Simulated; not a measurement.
# Short-range order in amorphous Al₂O₃

Amorphous Al₂O₃ at 3.03 g/cm³. 180 atoms were melted at 4500 K with the pair potential of Pedone and co-workers (2006) and cooled to 300 K at 20 K/ps. After that cell and atoms were relaxed with PBE. g(r) compares the number of pairs at each distance with that of a uniform spread of atoms; distances are smeared by 0.05 Å.

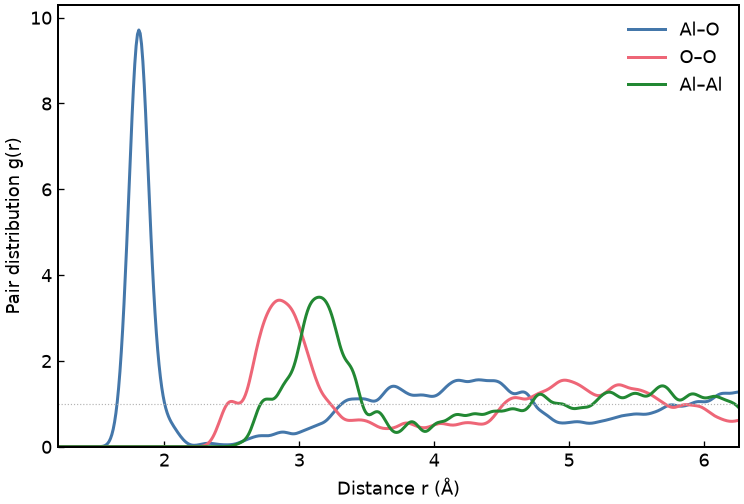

g(r) of Al–O peaks at 1.8 Å. Counted to 2.3 Å, an Al atom has 4.4 O neighbours on average. Beyond 6.3 Å, half the width of the box, the cell's own copies would show.

Values given without a source come from calculations.

Cost of the run (cell relaxation, PBE, Al2O3, 180 atoms, k-mesh 1×1×1, cutoff 420 eV): 12 min of wall time on 4 threads of Arm Neoverse N1, shared host.
